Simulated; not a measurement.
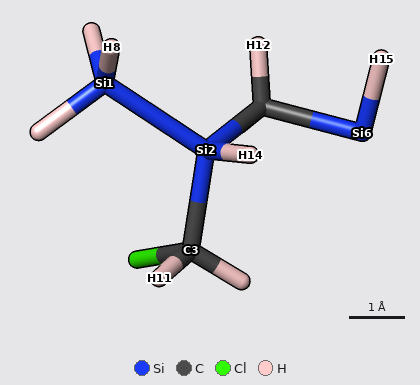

Figure 1. The structure as given in the input (stick view, seen at a tilt; atoms are numbered from 1 in the order of the input). Bond lengths as drawn: C–Cl 1.84 Å, C–H 1.10 to 1.13 Å, C–Si 1.88 to 1.91 Å, H–Si 1.38 to 1.54 Å and Si–Si 2.25 Å.

# C2H9ClSi3: molecular dynamics (part 1 of 4)

C2H9ClSi3, computed with RKS B3LYP-D4/STO-3G.

It belongs to a series of runs on one base structure; here: dynamics from the last frame of an earlier run. Figures and captions count atoms from 1; the log counts them from 0 in places.

### Input
```yaml
crystal:
  periodic: [false, false, false]
  atoms:
    - { symbol: Si, position_ang: [-1.138296, -1.884092, 0.425288] }
    - { symbol: Si, position_ang: [0.002634, 0.056164, 0.467175] }
    - { symbol: C, position_ang: [1.899579, -0.091345, 0.265282] }
    - { symbol: Cl, position_ang: [2.353627, -0.886084, -1.334003] }
    - { symbol: C, position_ang: [-0.652627, 1.176061, -0.899746] }
    - { symbol: Si, position_ang: [-0.325127, 2.999804, -0.423102] }
    - { symbol: H, position_ang: [-1.901009, -2.05438, -0.805627] }
    - { symbol: H, position_ang: [-1.973537, -1.925255, 1.521397] }
    - { symbol: H, position_ang: [-0.18098, -3.04201, 0.44717] }
    - { symbol: H, position_ang: [2.419319, 0.877852, 0.280018] }
    - { symbol: H, position_ang: [2.316834, -0.726153, 1.072776] }
    - { symbol: H, position_ang: [-1.769978, 1.040264, -0.959784] }
    - { symbol: H, position_ang: [-0.15193, 0.881581, -1.832775] }
    - { symbol: H, position_ang: [-0.140964, 0.728151, 1.735148] }
    - { symbol: H, position_ang: [-1.782919, 3.209462, 0.028678] }
basis:
  gaussian: { orbitals: STO-3G }
hamiltonian:
  xc: b3lyp
  dispersion: d4
md:
  timestep: 1.0
  n_steps: 166
  ensemble: nve
  temperature: 300.0
  initial_velocities: maxwell_boltzmann
  seed: 267335
scf:
  lower_state_search: "off"
```

Run as:
```bash
dft run input.yaml --threads 1 --pin off --max-ram 2048MiB --backend cpu --events-out ev --progress --plain --runs-dir out
```

### The program's output
```
Engine: dft, x86_64-unknown-linux-gnu
Functional definition: B3LYP
  parameter a0 = 0.2
  parameter ax = 0.72
  parameter ac = 0.81
  exchange = (1 - a0 - ax)*slater_x + ax*b88_x + a0*exact_x
  correlation = (1 - ac)*vwn_rpa_c + ac*lyp_c
these checks for a lower state are left out or cut short: stability, starts, cluster_reference, orbital_swaps, neighbouring_geometries, increment
736 factors; integrals over basis functions are off by at most 1.5e-5 eV
mean field evaluation 1: about -37937.2590 eV, gradient 2.5e1 eV
mean field evaluation 2: about -37937.6441 eV, gradient 2.4e1 eV
mean field evaluation 4: about -37939.5109 eV, gradient 4.2e-1 eV
mean field evaluation 8: about -37939.4542 eV, gradient 2.4e-2 eV
mean field -37939.45423691 eV, -1394.2492269208 hartree, gradient 2.9e-6 eV, S^2 0.000000; 0 other end points of the search recorded, 0 dependent functions left out
the calculation of the forces begins
reference -37939.45448365 eV, -1394.2492359882 hartree; 40, 40 occupied and 15, 15 virtual orbitals, 736 factors
md step     0: t =     0.00 fs  T =   300.0 K  F+E_penalty+E_count = -37940.23309973 eV  E_kin = 0.504114 eV  conserved = -37939.72898573 eV  (13 SCF iters)
these checks for a lower state are left out or cut short: stability, starts, cluster_reference, orbital_swaps, neighbouring_geometries, increment
736 factors; integrals over basis functions are off by at most 1.4e-5 eV
mean field evaluation 16: about -37939.4370 eV, gradient 1.1e0 eV
mean field -37939.38527939 eV, -1394.2466927786 hartree, gradient 1.9e-6 eV, S^2 0.000000; 0 other end points of the search recorded, 0 dependent functions left out
the calculation of the forces begins
reference -37939.38552680 eV, -1394.2467018708 hartree; 40, 40 occupied and 15, 15 virtual orbitals, 736 factors
md step     1: t =     1.00 fs  T =   260.5 K  F+E_penalty+E_count = -37940.16406616 eV  E_kin = 0.437796 eV  conserved = -37939.72626994 eV  (16 SCF iters, 3 dispersion substeps)
[... from here on the SCF iterations and repeated set-up lines of each step are left out, up to the last step ...]
md step     2: t =     2.00 fs  T =   243.3 K  F+E_penalty+E_count = -37940.13556986 eV  E_kin = 0.408824 eV  conserved = -37939.72674599 eV  (17 SCF iters, 3 dispersion substeps)
md step     3: t =     3.00 fs  T =   244.2 K  F+E_penalty+E_count = -37940.13980058 eV  E_kin = 0.410361 eV  conserved = -37939.72943920 eV  (17 SCF iters, 3 dispersion substeps)
md step     4: t =     4.00 fs  T =   242.0 K  F+E_penalty+E_count = -37940.13701222 eV  E_kin = 0.406599 eV  conserved = -37939.73041359 eV  (18 SCF iters, 3 dispersion substeps)
md step     5: t =     5.00 fs  T =   229.5 K  F+E_penalty+E_count = -37940.11353673 eV  E_kin = 0.385687 eV  conserved = -37939.72784944 eV  (18 SCF iters, 3 dispersion substeps)
md step     6: t =     6.00 fs  T =   225.2 K  F+E_penalty+E_count = -37940.10476052 eV  E_kin = 0.378393 eV  conserved = -37939.72636800 eV  (16 SCF iters, 3 dispersion substeps)
md step     7: t =     7.00 fs  T =   240.9 K  F+E_penalty+E_count = -37940.13308652 eV  E_kin = 0.404860 eV  conserved = -37939.72822645 eV  (16 SCF iters, 3 dispersion substeps)
md step     8: t =     8.00 fs  T =   264.9 K  F+E_penalty+E_count = -37940.17507816 eV  E_kin = 0.445051 eV  conserved = -37939.73002748 eV  (16 SCF iters, 3 dispersion substeps)
md step     9: t =     9.00 fs  T =   281.6 K  F+E_penalty+E_count = -37940.20371800 eV  E_kin = 0.473221 eV  conserved = -37939.73049700 eV  (16 SCF iters, 3 dispersion substeps)
md step    10: t =    10.00 fs  T =   286.2 K  F+E_penalty+E_count = -37940.21109123 eV  E_kin = 0.480855 eV  conserved = -37939.73023575 eV  (17 SCF iters, 3 dispersion substeps)
md step    11: t =    11.00 fs  T =   282.5 K  F+E_penalty+E_count = -37940.20363774 eV  E_kin = 0.474686 eV  conserved = -37939.72895204 eV  (17 SCF iters, 3 dispersion substeps)
md step    12: t =    12.00 fs  T =   281.2 K  F+E_penalty+E_count = -37940.20082191 eV  E_kin = 0.472549 eV  conserved = -37939.72827283 eV  (17 SCF iters, 3 dispersion substeps)
md step    13: t =    13.00 fs  T =   285.3 K  F+E_penalty+E_count = -37940.20967868 eV  E_kin = 0.479473 eV  conserved = -37939.73020548 eV  (16 SCF iters, 3 dispersion substeps)
md step    14: t =    14.00 fs  T =   280.6 K  F+E_penalty+E_count = -37940.20279903 eV  E_kin = 0.471434 eV  conserved = -37939.73136455 eV  (18 SCF iters, 3 dispersion substeps)
md step    15: t =    15.00 fs  T =   260.0 K  F+E_penalty+E_count = -37940.16580436 eV  E_kin = 0.436937 eV  conserved = -37939.72886700 eV  (18 SCF iters, 3 dispersion substeps)
md step    16: t =    16.00 fs  T =   241.4 K  F+E_penalty+E_count = -37940.13272844 eV  E_kin = 0.405662 eV  conserved = -37939.72706669 eV  (17 SCF iters, 3 dispersion substeps)
md step    17: t =    17.00 fs  T =   238.4 K  F+E_penalty+E_count = -37940.12885691 eV  E_kin = 0.400606 eV  conserved = -37939.72825101 eV  (17 SCF iters, 3 dispersion substeps)
md step    18: t =    18.00 fs  T =   242.6 K  F+E_penalty+E_count = -37940.13738322 eV  E_kin = 0.407710 eV  conserved = -37939.72967293 eV  (17 SCF iters, 3 dispersion substeps)
md step    19: t =    19.00 fs  T =   241.4 K  F+E_penalty+E_count = -37940.13543137 eV  E_kin = 0.405598 eV  conserved = -37939.72983369 eV  (16 SCF iters, 3 dispersion substeps)
md step    20: t =    20.00 fs  T =   232.9 K  F+E_penalty+E_count = -37940.12013199 eV  E_kin = 0.391333 eV  conserved = -37939.72879857 eV  (17 SCF iters, 3 dispersion substeps)
md step    21: t =    21.00 fs  T =   226.3 K  F+E_penalty+E_count = -37940.10802617 eV  E_kin = 0.380312 eV  conserved = -37939.72771421 eV  (17 SCF iters, 3 dispersion substeps)
md step    22: t =    22.00 fs  T =   230.6 K  F+E_penalty+E_count = -37940.11570844 eV  E_kin = 0.387447 eV  conserved = -37939.72826173 eV  (17 SCF iters, 3 dispersion substeps)
md step    23: t =    23.00 fs  T =   242.5 K  F+E_penalty+E_count = -37940.13693006 eV  E_kin = 0.407571 eV  conserved = -37939.72935921 eV  (17 SCF iters, 3 dispersion substeps)
md step    24: t =    24.00 fs  T =   257.3 K  F+E_penalty+E_count = -37940.16019793 eV  E_kin = 0.432373 eV  conserved = -37939.72782471 eV  (17 SCF iters, 3 dispersion substeps)
md step    25: t =    25.00 fs  T =   286.2 K  F+E_penalty+E_count = -37940.20755029 eV  E_kin = 0.480965 eV  conserved = -37939.72658543 eV  (17 SCF iters, 3 dispersion substeps)
md step    26: t =    26.00 fs  T =   333.5 K  F+E_penalty+E_count = -37940.29105340 eV  E_kin = 0.560374 eV  conserved = -37939.73067921 eV  (17 SCF iters, 3 dispersion substeps)
md step    27: t =    27.00 fs  T =   366.7 K  F+E_penalty+E_count = -37940.35086303 eV  E_kin = 0.616221 eV  conserved = -37939.73464250 eV  (16 SCF iters, 3 dispersion substeps)
md step    28: t =    28.00 fs  T =   353.9 K  F+E_penalty+E_count = -37940.32755106 eV  E_kin = 0.594643 eV  conserved = -37939.73290827 eV  (16 SCF iters, 3 dispersion substeps)
md step    29: t =    29.00 fs  T =   306.4 K  F+E_penalty+E_count = -37940.24280910 eV  E_kin = 0.514869 eV  conserved = -37939.72793971 eV  (16 SCF iters, 3 dispersion substeps)
md step    30: t =    30.00 fs  T =   264.7 K  F+E_penalty+E_count = -37940.16936021 eV  E_kin = 0.444784 eV  conserved = -37939.72457660 eV  (16 SCF iters, 3 dispersion substeps)
md step    31: t =    31.00 fs  T =   257.2 K  F+E_penalty+E_count = -37940.15772698 eV  E_kin = 0.432227 eV  conserved = -37939.72550035 eV  (16 SCF iters, 3 dispersion substeps)
md step    32: t =    32.00 fs  T =   276.2 K  F+E_penalty+E_count = -37940.19385028 eV  E_kin = 0.464153 eV  conserved = -37939.72969738 eV  (16 SCF iters, 3 dispersion substeps)
md step    33: t =    33.00 fs  T =   287.5 K  F+E_penalty+E_count = -37940.21583284 eV  E_kin = 0.483123 eV  conserved = -37939.73271026 eV  (16 SCF iters, 3 dispersion substeps)
md step    34: t =    34.00 fs  T =   269.0 K  F+E_penalty+E_count = -37940.18260103 eV  E_kin = 0.452089 eV  conserved = -37939.73051230 eV  (16 SCF iters, 3 dispersion substeps)
md step    35: t =    35.00 fs  T =   239.5 K  F+E_penalty+E_count = -37940.12864498 eV  E_kin = 0.402405 eV  conserved = -37939.72624009 eV  (16 SCF iters, 3 dispersion substeps)
md step    36: t =    36.00 fs  T =   232.9 K  F+E_penalty+E_count = -37940.11697316 eV  E_kin = 0.391354 eV  conserved = -37939.72561917 eV  (17 SCF iters, 3 dispersion substeps)
md step    37: t =    37.00 fs  T =   256.4 K  F+E_penalty+E_count = -37940.15884159 eV  E_kin = 0.430865 eV  conserved = -37939.72797658 eV  (17 SCF iters, 3 dispersion substeps)
md step    38: t =    38.00 fs  T =   289.7 K  F+E_penalty+E_count = -37940.21771666 eV  E_kin = 0.486869 eV  conserved = -37939.73084777 eV  (17 SCF iters, 3 dispersion substeps)
md step    39: t =    39.00 fs  T =   307.9 K  F+E_penalty+E_count = -37940.24927933 eV  E_kin = 0.517393 eV  conserved = -37939.73188632 eV  (17 SCF iters, 3 dispersion substeps)
md step    40: t =    40.00 fs  T =   301.2 K  F+E_penalty+E_count = -37940.23665101 eV  E_kin = 0.506124 eV  conserved = -37939.73052691 eV  (17 SCF iters, 3 dispersion substeps)
md step    41: t =    41.00 fs  T =   278.7 K  F+E_penalty+E_count = -37940.19726618 eV  E_kin = 0.468296 eV  conserved = -37939.72897040 eV  (17 SCF iters, 3 dispersion substeps)
md step    42: t =    42.00 fs  T =   252.5 K  F+E_penalty+E_count = -37940.15291742 eV  E_kin = 0.424246 eV  conserved = -37939.72867135 eV  (18 SCF iters, 3 dispersion substeps)
md step    43: t =    43.00 fs  T =   228.5 K  F+E_penalty+E_count = -37940.11151991 eV  E_kin = 0.383939 eV  conserved = -37939.72758101 eV  (18 SCF iters, 3 dispersion substeps)
md step    44: t =    44.00 fs  T =   220.0 K  F+E_penalty+E_count = -37940.09439291 eV  E_kin = 0.369635 eV  conserved = -37939.72475828 eV  (17 SCF iters, 3 dispersion substeps)
md step    45: t =    45.00 fs  T =   245.8 K  F+E_penalty+E_count = -37940.13954254 eV  E_kin = 0.413031 eV  conserved = -37939.72651129 eV  (18 SCF iters, 3 dispersion substeps)
md step    46: t =    46.00 fs  T =   288.1 K  F+E_penalty+E_count = -37940.21754889 eV  E_kin = 0.484151 eV  conserved = -37939.73339768 eV  (18 SCF iters, 3 dispersion substeps)
md step    47: t =    47.00 fs  T =   294.7 K  F+E_penalty+E_count = -37940.23083771 eV  E_kin = 0.495249 eV  conserved = -37939.73558873 eV  (16 SCF iters, 3 dispersion substeps)
md step    48: t =    48.00 fs  T =   249.2 K  F+E_penalty+E_count = -37940.14865320 eV  E_kin = 0.418776 eV  conserved = -37939.72987742 eV  (17 SCF iters, 3 dispersion substeps)
md step    49: t =    49.00 fs  T =   198.1 K  F+E_penalty+E_count = -37940.05587536 eV  E_kin = 0.332935 eV  conserved = -37939.72294040 eV  (17 SCF iters, 3 dispersion substeps)
md step    50: t =    50.00 fs  T =   197.4 K  F+E_penalty+E_count = -37940.05458051 eV  E_kin = 0.331627 eV  conserved = -37939.72295330 eV  (17 SCF iters, 3 dispersion substeps)
md step    51: t =    51.00 fs  T =   247.3 K  F+E_penalty+E_count = -37940.14507812 eV  E_kin = 0.415520 eV  conserved = -37939.72955769 eV  (17 SCF iters, 3 dispersion substeps)
md step    52: t =    52.00 fs  T =   294.7 K  F+E_penalty+E_count = -37940.23011134 eV  E_kin = 0.495249 eV  conserved = -37939.73486270 eV  (17 SCF iters, 3 dispersion substeps)
md step    53: t =    53.00 fs  T =   295.9 K  F+E_penalty+E_count = -37940.23012989 eV  E_kin = 0.497240 eV  conserved = -37939.73288952 eV  (17 SCF iters, 3 dispersion substeps)
md step    54: t =    54.00 fs  T =   265.7 K  F+E_penalty+E_count = -37940.17275319 eV  E_kin = 0.446465 eV  conserved = -37939.72628779 eV  (17 SCF iters, 3 dispersion substeps)
md step    55: t =    55.00 fs  T =   253.4 K  F+E_penalty+E_count = -37940.15052704 eV  E_kin = 0.425748 eV  conserved = -37939.72477898 eV  (16 SCF iters, 3 dispersion substeps)
md step    56: t =    56.00 fs  T =   272.5 K  F+E_penalty+E_count = -37940.18682902 eV  E_kin = 0.457934 eV  conserved = -37939.72889483 eV  (17 SCF iters, 3 dispersion substeps)
md step    57: t =    57.00 fs  T =   294.2 K  F+E_penalty+E_count = -37940.22532981 eV  E_kin = 0.494439 eV  conserved = -37939.73089056 eV  (18 SCF iters, 3 dispersion substeps)
md step    58: t =    58.00 fs  T =   299.2 K  F+E_penalty+E_count = -37940.23293660 eV  E_kin = 0.502710 eV  conserved = -37939.73022629 eV  (17 SCF iters, 3 dispersion substeps)
md step    59: t =    59.00 fs  T =   289.5 K  F+E_penalty+E_count = -37940.21646522 eV  E_kin = 0.486387 eV  conserved = -37939.73007847 eV  (16 SCF iters, 3 dispersion substeps)
md step    60: t =    60.00 fs  T =   268.6 K  F+E_penalty+E_count = -37940.18145388 eV  E_kin = 0.451317 eV  conserved = -37939.73013642 eV  (16 SCF iters, 3 dispersion substeps)
md step    61: t =    61.00 fs  T =   239.6 K  F+E_penalty+E_count = -37940.13176545 eV  E_kin = 0.402647 eV  conserved = -37939.72911843 eV  (16 SCF iters, 3 dispersion substeps)
md step    62: t =    62.00 fs  T =   212.1 K  F+E_penalty+E_count = -37940.08437615 eV  E_kin = 0.356349 eV  conserved = -37939.72802678 eV  (16 SCF iters, 3 dispersion substeps)
md step    63: t =    63.00 fs  T =   197.6 K  F+E_penalty+E_count = -37940.05901359 eV  E_kin = 0.332118 eV  conserved = -37939.72689517 eV  (16 SCF iters, 3 dispersion substeps)
md step    64: t =    64.00 fs  T =   207.1 K  F+E_penalty+E_count = -37940.07471349 eV  E_kin = 0.348030 eV  conserved = -37939.72668368 eV  (16 SCF iters, 3 dispersion substeps)
md step    65: t =    65.00 fs  T =   237.3 K  F+E_penalty+E_count = -37940.12925352 eV  E_kin = 0.398720 eV  conserved = -37939.73053354 eV  (16 SCF iters, 3 dispersion substeps)
md step    66: t =    66.00 fs  T =   257.3 K  F+E_penalty+E_count = -37940.16556022 eV  E_kin = 0.432326 eV  conserved = -37939.73323396 eV  (16 SCF iters, 3 dispersion substeps)
md step    67: t =    67.00 fs  T =   245.5 K  F+E_penalty+E_count = -37940.14295597 eV  E_kin = 0.412596 eV  conserved = -37939.73036005 eV  (16 SCF iters, 3 dispersion substeps)
md step    68: t =    68.00 fs  T =   221.0 K  F+E_penalty+E_count = -37940.09811058 eV  E_kin = 0.371411 eV  conserved = -37939.72669976 eV  (16 SCF iters, 3 dispersion substeps)
md step    69: t =    69.00 fs  T =   213.0 K  F+E_penalty+E_count = -37940.08395235 eV  E_kin = 0.357873 eV  conserved = -37939.72607907 eV  (17 SCF iters, 3 dispersion substeps)
md step    70: t =    70.00 fs  T =   227.8 K  F+E_penalty+E_count = -37940.11078757 eV  E_kin = 0.382809 eV  conserved = -37939.72797844 eV  (18 SCF iters, 3 dispersion substeps)
md step    71: t =    71.00 fs  T =   248.9 K  F+E_penalty+E_count = -37940.14917576 eV  E_kin = 0.418320 eV  conserved = -37939.73085593 eV  (17 SCF iters, 3 dispersion substeps)
md step    72: t =    72.00 fs  T =   253.0 K  F+E_penalty+E_count = -37940.15693707 eV  E_kin = 0.425052 eV  conserved = -37939.73188493 eV  (17 SCF iters, 3 dispersion substeps)
md step    73: t =    73.00 fs  T =   235.7 K  F+E_penalty+E_count = -37940.12445168 eV  E_kin = 0.396031 eV  conserved = -37939.72842023 eV  (17 SCF iters, 3 dispersion substeps)
md step    74: t =    74.00 fs  T =   225.6 K  F+E_penalty+E_count = -37940.10465800 eV  E_kin = 0.379138 eV  conserved = -37939.72552045 eV  (16 SCF iters, 3 dispersion substeps)
md step    75: t =    75.00 fs  T =   243.0 K  F+E_penalty+E_count = -37940.13770179 eV  E_kin = 0.408359 eV  conserved = -37939.72934236 eV  (16 SCF iters, 3 dispersion substeps)
md step    76: t =    76.00 fs  T =   262.7 K  F+E_penalty+E_count = -37940.17403355 eV  E_kin = 0.441476 eV  conserved = -37939.73255737 eV  (17 SCF iters, 3 dispersion substeps)
md step    77: t =    77.00 fs  T =   260.5 K  F+E_penalty+E_count = -37940.16792411 eV  E_kin = 0.437662 eV  conserved = -37939.73026190 eV  (17 SCF iters, 3 dispersion substeps)
md step    78: t =    78.00 fs  T =   249.3 K  F+E_penalty+E_count = -37940.14682496 eV  E_kin = 0.418927 eV  conserved = -37939.72789818 eV  (16 SCF iters, 3 dispersion substeps)
md step    79: t =    79.00 fs  T =   247.9 K  F+E_penalty+E_count = -37940.14464154 eV  E_kin = 0.416578 eV  conserved = -37939.72806306 eV  (16 SCF iters, 3 dispersion substeps)
md step    80: t =    80.00 fs  T =   256.3 K  F+E_penalty+E_count = -37940.15989410 eV  E_kin = 0.430703 eV  conserved = -37939.72919120 eV  (16 SCF iters, 3 dispersion substeps)
md step    81: t =    81.00 fs  T =   263.8 K  F+E_penalty+E_count = -37940.17363938 eV  E_kin = 0.443292 eV  conserved = -37939.73034757 eV  (16 SCF iters, 3 dispersion substeps)
md step    82: t =    82.00 fs  T =   260.2 K  F+E_penalty+E_count = -37940.16758243 eV  E_kin = 0.437196 eV  conserved = -37939.73038659 eV  (17 SCF iters, 3 dispersion substeps)
md step    83: t =    83.00 fs  T =   247.4 K  F+E_penalty+E_count = -37940.14392902 eV  E_kin = 0.415771 eV  conserved = -37939.72815845 eV  (17 SCF iters, 3 dispersion substeps)
md step    84: t =    84.00 fs  T =   243.3 K  F+E_penalty+E_count = -37940.13594777 eV  E_kin = 0.408818 eV  conserved = -37939.72712998 eV  (17 SCF iters, 3 dispersion substeps)
md step    85: t =    85.00 fs  T =   255.3 K  F+E_penalty+E_count = -37940.15827863 eV  E_kin = 0.428933 eV  conserved = -37939.72934557 eV  (17 SCF iters, 3 dispersion substeps)
md step    86: t =    86.00 fs  T =   269.7 K  F+E_penalty+E_count = -37940.18297013 eV  E_kin = 0.453274 eV  conserved = -37939.72969657 eV  (17 SCF iters, 3 dispersion substeps)
md step    87: t =    87.00 fs  T =   280.1 K  F+E_penalty+E_count = -37940.20032469 eV  E_kin = 0.470652 eV  conserved = -37939.72967319 eV  (17 SCF iters, 3 dispersion substeps)
md step    88: t =    88.00 fs  T =   282.5 K  F+E_penalty+E_count = -37940.20638368 eV  E_kin = 0.474636 eV  conserved = -37939.73174788 eV  (17 SCF iters, 3 dispersion substeps)
md step    89: t =    89.00 fs  T =   264.1 K  F+E_penalty+E_count = -37940.17506697 eV  E_kin = 0.443712 eV  conserved = -37939.73135534 eV  (17 SCF iters, 3 dispersion substeps)
```

The B3LYP-D4/STO-3G dynamics run behind this (15 atoms in its input) took 5.8 min (wall time) on one thread of Intel Xeon 6975P-C (Granite Rapids), with a peak memory of 0.15 GiB. The host was shared with other jobs. The program was a development build.
